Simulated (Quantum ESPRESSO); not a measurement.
# Carriers in BN (2H polytype, cell built by hand)

Aim: where do the bands of BN (2H polytype, cell built by hand) have their extrema, how heavy are electrons and holes, and what Seebeck coefficient follows?

Program: Quantum ESPRESSO 7.5. Level of theory: DFT PBEsol, scalar-relativistic, plane waves, GBRV ultrasoft pseudopotentials. Results are calculated unless marked as measured.

### 1. The starting structure

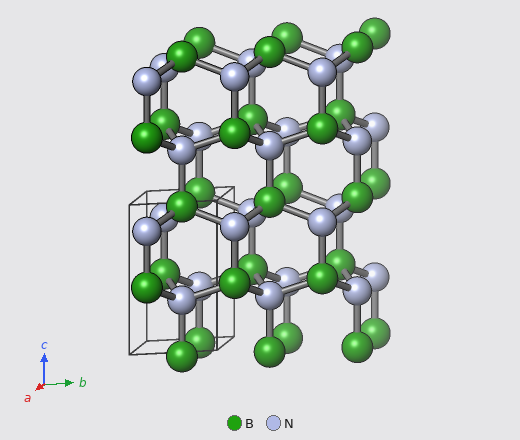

Start, viewed slightly off an axis; boron green, nitrogen light blue. 2×3×2 cells are drawn. Some periodic images of atoms are drawn too.

### 2. A first look on a coarse mesh

A cheap first run: it tells metal from semiconductor and sets the mesh and the occupations of what follows.

probe.in reads:

```
&CONTROL
  calculation = 'scf'
  prefix      = 'x'
  outdir      = './tmp'
  pseudo_dir  = './pseudo'
  tprnfor     = .true.
  tstress     = .true.
  verbosity   = 'high'
/
&SYSTEM
  ibrav       = 0
  nat         = 4
  ntyp        = 2
  ecutwfc     = 45.0
  ecutrho     = 270.0
  occupations = 'smearing'
  smearing    = 'gaussian'
  degauss     = 0.01
/
&ELECTRONS
  conv_thr         = 1.0d-07
  mixing_beta      = 0.7
  electron_maxstep = 100
/
ATOMIC_SPECIES
 B      10.8100  B.upf
 N      14.0070  N.upf
CELL_PARAMETERS angstrom
     2.550000000    0.000000000    0.000000000
    -1.275000000    2.208365000    0.000000000
     0.000000000    0.000000000    4.164133000
ATOMIC_POSITIONS crystal
 B      0.333333000   0.666667000   0.000000000
 B      0.666667000   0.333333000   0.500000000
 N      0.333333000   0.666667000   0.375000000
 N      0.666667000   0.333333000   0.875000000
K_POINTS automatic
 9 9 4 0 0 0
```

Command:

```bash
$ OMP_NUM_THREADS=1 mpirun -n 4 pw.x -nk 4 -in probe.in > probe.out
```

What it wrote:

```text
Program PWSCF v.7.5

     This program is part of the open-source Quantum ESPRESSO suite
     for quantum simulation of materials; please cite
         "P. Giannozzi et al., J. Phys.:Condens. Matter 21 395502 (2009);
         "P. Giannozzi et al., J. Phys.:Condens. Matter 29 465901 (2017);
         "P. Giannozzi et al., J. Chem. Phys. 152 154105 (2020);
     in publications or presentations arising from this work. More details at

     Message from routine setup:
     using ibrav=0 with symmetry is DISCOURAGED, use correct ibrav instead

     G-vector sticks info
     --------------------
     sticks:   dense  smooth     PW     G-vecs:    dense   smooth      PW
     Sum         433     295     91                11801     6459    1189

     Using Slab Decomposition

     bravais-lattice index     =            0
     lattice parameter (alat)  =       4.8188  a.u.
     unit-cell volume          =     158.2458 (a.u.)^3
     number of atoms/cell      =            4
     number of atomic types    =            2
     number of electrons       =        16.00
     number of Kohn-Sham states=           12
     kinetic-energy cutoff     =      45.0000  Ry
     charge density cutoff     =     270.0000  Ry
     scf convergence threshold =      1.0E-07
     mixing beta               =       0.7000
     number of iterations used =            8  plain     mixing
     Exchange-correlation= SLA  PW   PSX  PSC
                           (   1   4  10   8   0   0   0)

     celldm(1)=   4.818802  celldm(2)=   0.000000  celldm(3)=   0.000000
     celldm(4)=   0.000000  celldm(5)=   0.000000  celldm(6)=   0.000000

     crystal axes: (cart. coord. in units of alat)
               a(1) = (   1.000000   0.000000   0.000000 )
               a(2) = (  -0.500000   0.866025   0.000000 )
               a(3) = (   0.000000   0.000000   1.632993 )

     reciprocal axes: (cart. coord. in units 2 pi/alat)
               b(1) = (  1.000000  0.577350 -0.000000 )
               b(2) = (  0.000000  1.154700  0.000000 )
               b(3) = (  0.000000 -0.000000  0.612372 )

     PseudoPot. # 1 for B  read from file:
     ./pseudo/B.upf
     Pseudo is Ultrasoft + core correction, Zval =  3.0
     Using radial grid of  781 points,  4 beta functions with:
                l(1) =   0
                l(2) =   0
                l(3) =   1
                l(4) =   1
     Q(r) pseudized with  8 coefficients,  rinner =    1.100   1.100   1.100

     PseudoPot. # 2 for N  read from file:
     ./pseudo/N.upf
     Pseudo is Ultrasoft + core correction, Zval =  5.0
     Using radial grid of  729 points,  4 beta functions with:
                l(1) =   0
                l(2) =   0
                l(3) =   1
                l(4) =   1
     Q(r) pseudized with  8 coefficients,  rinner =    0.900   0.900   0.900

     atomic species   valence    mass     pseudopotential
     B                 3.00    10.81000     B ( 1.00)
     N                 5.00    14.00700     N ( 1.00)

     12 Sym. Ops. (no inversion) found ( 6 have fractional translation)

                                    s                        frac. trans.

      isym =  1     identity

 cryst.   s( 1) = (     1          0          0      )
                  (     0          1          0      )
                  (     0          0          1      )

 cart.    s( 1) = (  1.0000000  0.0000000  0.0000000 )
                  (  0.0000000  1.0000000  0.0000000 )
                  (  0.0000000  0.0000000  1.0000000 )

      isym =  2     180 deg rotation - cart. axis [0,0,1]

 cryst.   s( 2) = (    -1          0          0      )    f =(  0.0000000 )
                  (     0         -1          0      )       (  0.0000000 )
                  (     0          0          1      )       ( -0.5000000 )

 cart.    s( 2) = ( -1.0000000  0.0000000  0.0000000 )    f =(  0.0000000 )
                  (  0.0000000 -1.0000000  0.0000000 )       (  0.0000000 )
                  (  0.0000000  0.0000000  1.0000000 )       ( -0.8164967 )

      isym =  3      60 deg rotation - cryst. axis [0,0,1]

 cryst.   s( 3) = (     1          1          0      )    f =(  0.0000010 )
                  (    -1          0          0      )       (  0.0000000 )
                  (     0          0          1      )       ( -0.5000000 )

 cart.    s( 3) = (  0.5000000 -0.8660253  0.0000000 )    f =(  0.0000010 )
                  (  0.8660255  0.5000000  0.0000000 )       (  0.0000000 )
                  (  0.0000000  0.0000000  1.0000000 )       ( -0.8164967 )

      isym =  4      60 deg rotation - cryst. axis [0,0,-1]

 cryst.   s( 4) = (     0         -1          0      )    f =(  0.0000000 )
                  (     1          1          0      )       ( -0.0000010 )
                  (     0          0          1      )       ( -0.5000000 )

 cart.    s( 4) = (  0.5000000  0.8660253  0.0000000 )    f =(  0.0000005 )
                  ( -0.8660255  0.5000000  0.0000000 )       ( -0.0000009 )
                  (  0.0000000  0.0000000  1.0000000 )       ( -0.8164967 )

      isym =  5     120 deg rotation - cryst. axis [0,0,1]

 cryst.   s( 5) = (     0          1          0      )
                  (    -1         -1          0      )
                  (     0          0          1      )

 cart.    s( 5) = ( -0.5000000 -0.8660253  0.0000000 )
                  (  0.8660255 -0.5000000  0.0000000 )
                  (  0.0000000  0.0000000  1.0000000 )

      isym =  6     120 deg rotation - cryst. axis [0,0,-1]

 cryst.   s( 6) = (    -1         -1          0      )
                  (     1          0          0      )
                  (     0          0          1      )

 cart.    s( 6) = ( -0.5000000  0.8660253  0.0000000 )
                  ( -0.8660255 -0.5000000  0.0000000 )
                  (  0.0000000  0.0000000  1.0000000 )

      isym =  7     inv. 180 deg rotation - cart. axis [0,1,0]

 cryst.   s( 7) = (     1          0          0      )    f =(  0.0000010 )
                  (    -1         -1          0      )       (  0.0000000 )
                  (     0          0          1      )       ( -0.5000000 )

 cart.    s( 7) = (  1.0000000  0.0000000  0.0000000 )    f =(  0.0000010 )
                  (  0.0000000 -1.0000000  0.0000000 )       (  0.0000000 )
                  (  0.0000000  0.0000000  1.0000000 )       ( -0.8164967 )

      isym =  8     inv. 180 deg rotation - cart. axis [1,0,0]

 cryst.   s( 8) = (    -1          0          0      )
                  (     1          1          0      )
                  (     0          0          1      )

[...]
k = 0.1111 0.4491 0.0000 (   811 PWs)   bands (ev):

[...]
k = 0.1111 0.4491 0.1531 (   810 PWs)   bands (ev):

[...]
k = 0.1111 0.4491-0.3062 (   806 PWs)   bands (ev):

[...]
k = 0.1111 0.5774 0.0000 (   808 PWs)   bands (ev):

[...]
k = 0.1111 0.5774 0.1531 (   811 PWs)   bands (ev):

[...]
k = 0.1111 0.5774-0.3062 (   808 PWs)   bands (ev):

[...]
k = 0.2222 0.3849 0.0000 (   813 PWs)   bands (ev):

[...]
k = 0.2222 0.3849 0.1531 (   806 PWs)   bands (ev):

[...]
occupation numbers
[...]
k = 0.2222 0.3849-0.3062 (   818 PWs)   bands (ev):

[...]
occupation numbers
[...]
k = 0.2222 0.5132 0.0000 (   811 PWs)   bands (ev):

[...]
occupation numbers
[...]
k = 0.2222 0.5132 0.1531 (   811 PWs)   bands (ev):

[...]
occupation numbers
[...]
k = 0.2222 0.5132-0.3062 (   800 PWs)   bands (ev):

    -3.9371  -3.9371   2.1413   2.1413   4.7592   4.7592   8.2861   8.2861
    20.0630  20.0630  22.4476  22.4476

     occupation numbers
     1.0000   1.0000   1.0000   1.0000   1.0000   1.0000   1.0000   1.0000
     0.0000   0.0000   0.0000   0.0000

          k = 0.3333 0.5774 0.0000 (   801 PWs)   bands (ev):

    -3.7362  -3.7362   1.9604   4.1931   4.1931   5.8753   5.8754   5.9648
    16.4149  25.1085  25.2037  25.2041

     occupation numbers
     1.0000   1.0000   1.0000   1.0000   1.0000   1.0000   1.0000   1.0000
     0.0000   0.0000   0.0000   0.0000

          k = 0.3333 0.5774 0.1531 (   807 PWs)   bands (ev):

    -3.6556  -3.6555   2.3716   3.0846   3.0846   5.0852   7.3421   7.3422
    18.0593  22.5198  22.5198  24.4302

     occupation numbers
     1.0000   1.0000   1.0000   1.0000   1.0000   1.0000   1.0000   1.0000
     0.0000   0.0000   0.0000   0.0000

          k = 0.3333 0.5774-0.3062 (   798 PWs)   bands (ev):

    -3.5691  -3.5691   2.4406   2.4406   3.5295   3.5295   8.4103   8.4103
    20.8729  20.8729  21.5849  21.5849

     occupation numbers
     1.0000   1.0000   1.0000   1.0000   1.0000   1.0000   1.0000   1.0000
     0.0000   0.0000   0.0000   0.0000

     the Fermi energy is    12.6785 ev

!    total energy              =     -53.29059276 Ry
     estimated scf accuracy    <       0.00000002 Ry
     smearing contrib. (-TS)   =      -0.00000000 Ry
     internal energy E=F+TS    =     -53.29059276 Ry

     The total energy is F=E-TS. E is the sum of the following terms:
     one-electron contribution =       9.24787800 Ry
     hartree contribution      =       7.16231802 Ry
     xc contribution           =     -16.96114808 Ry
     ewald contribution        =     -52.73964069 Ry

     convergence has been achieved in   8 iterations

     Forces acting on atoms (cartesian axes, Ry/au):

     atom    1 type  1   force =     0.00000000   -0.00000000    0.00094171
     atom    2 type  1   force =     0.00000000    0.00000000    0.00094171
     atom    3 type  2   force =     0.00000000   -0.00000000   -0.00094171
     atom    4 type  2   force =     0.00000000    0.00000000   -0.00094171
     The non-local contrib.  to forces
     atom    1 type  1   force =     0.00000000    0.00000000   -0.00217694
     atom    2 type  1   force =     0.00000000    0.00000000   -0.00217694
     atom    3 type  2   force =     0.00000000    0.00000000   -0.00674188
     atom    4 type  2   force =     0.00000000   -0.00000000   -0.00674188
     The ionic contribution  to forces
     atom    1 type  1   force =     0.00001053   -0.00000552    0.05120606
     atom    2 type  1   force =    -0.00001053    0.00000552    0.05120606
     atom    3 type  2   force =     0.00001109   -0.00000579   -0.05120606
     atom    4 type  2   force =    -0.00001109    0.00000579   -0.05120606
     The local contribution  to forces
     atom    1 type  1   force =    -0.00000003   -0.00000034   -0.04830790
     atom    2 type  1   force =     0.00000009    0.00000031   -0.04831425
     atom    3 type  2   force =     0.00002074   -0.00001223    0.05689574
     atom    4 type  2   force =    -0.00006221    0.00003618    0.05689821
     The core correction contribution to forces
[...]
The Hubbard contrib.    to forces
     atom    1 type  1   force =     0.00000000    0.00000000    0.00000000
     atom    2 type  1   force =     0.00000000    0.00000000    0.00000000
     atom    3 type  2   force =     0.00000000    0.00000000    0.00000000
     atom    4 type  2   force =     0.00000000    0.00000000    0.00000000
     The SCF correction term to forces
     atom    1 type  1   force =     0.00000000   -0.00000000    0.00000109
     atom    2 type  1   force =    -0.00000000    0.00000000    0.00000109
     atom    3 type  2   force =    -0.00000000    0.00000000    0.00000803
     atom    4 type  2   force =     0.00000000   -0.00000000    0.00000803

     Total force =     0.001883     Total SCF correction =     0.000011

     Computing stress (Cartesian axis) and pressure

          total   stress  (Ry/bohr**3)                   (kbar)     P=       16.12
  -0.00017877  -0.00000000   0.00000000          -26.30       -0.00        0.00
  -0.00000000  -0.00017877   0.00000000           -0.00      -26.30        0.00
   0.00000000   0.00000000   0.00068619            0.00        0.00      100.94

     kinetic stress (kbar)  18679.47      0.00      0.00
                                0.00  18679.46      0.00
                                0.00      0.00  18756.16

     local   stress (kbar)  -3444.04     -0.03      0.00
                               -0.03  -3444.07     -0.00
                                0.00     -0.00  -4365.53

     nonloc. stress (kbar)   3771.39     -0.00     -0.00
                               -0.00   3771.39      0.00
                               -0.00      0.00   3764.85

     hartree stress (kbar)   2126.58     -0.00      0.00
                               -0.00   2126.58     -0.00
                                0.00     -0.00   2404.92

     exc-cor stress (kbar)  -2567.09      0.00     -0.00
                                0.00  -2567.09      0.00
                               -0.00      0.00  -2565.68

     corecor stress (kbar)  -2017.50     -0.00      0.00
                               -0.00  -2017.50     -0.00
                                0.00     -0.00  -2017.27

     ewald   stress (kbar) -16575.12      0.05     -0.00
                                0.05 -16575.06      0.00
                               -0.00      0.00 -15876.51

     hubbard stress (kbar)      0.00      0.00      0.00
                                0.00      0.00      0.00
                                0.00      0.00      0.00

     DFT-D   stress (kbar)      0.00      0.00      0.00
[...]
XDM     stress (kbar)      0.00      0.00      0.00
[...]
dft-nl  stress (kbar)      0.00      0.00      0.00
                                0.00      0.00      0.00
                                0.00      0.00      0.00

     TS-vdW  stress (kbar)      0.00      0.00      0.00
                                0.00      0.00      0.00
                                0.00      0.00      0.00

     MDB     stress (kbar)      0.00      0.00      0.00
                                0.00      0.00      0.00
                                0.00      0.00      0.00

     3D-RISM stress (kbar)      0.00      0.00      0.00
                                0.00      0.00      0.00
                                0.00      0.00      0.00

     Writing all to output data dir ./tmp/x.save/ :
     XML data file, charge density, pseudopotentials, collected wavefunctions

   JOB DONE.
```

Elapsed: 2.5 s, on 4 MPI ranks of Arm Neoverse V1, shared host; peak memory 0.08 GiB.

A gap read on the k-mesh alone can miss the band edges.

Numbers from this step:

```yaml
free_energy: -725.0555 eV
energy_per_atom: -181.2639 eV
volume_per_atom: 5.862 Å³
pressure: 1.611 GPa
gap_on_the_ground_state_mesh: 5.024 eV
```

The cell starts compressed (1.6 GPa), and the mesh shows a gap of 5.02 eV.

(Continued in part 2 of 5.)

[Launcher and loader lines and one remark on files are left out of these logs.]

[Logs are printed without paths, hosts, clocks, repeated set-up lines and the standing remarks that a program may print on its own settings, such as how far it seeks lower states.]

[Hosts, paths, dates, database ids (printed as entryN), source tags and the programs' standing remarks are cut or masked in the printed files.]
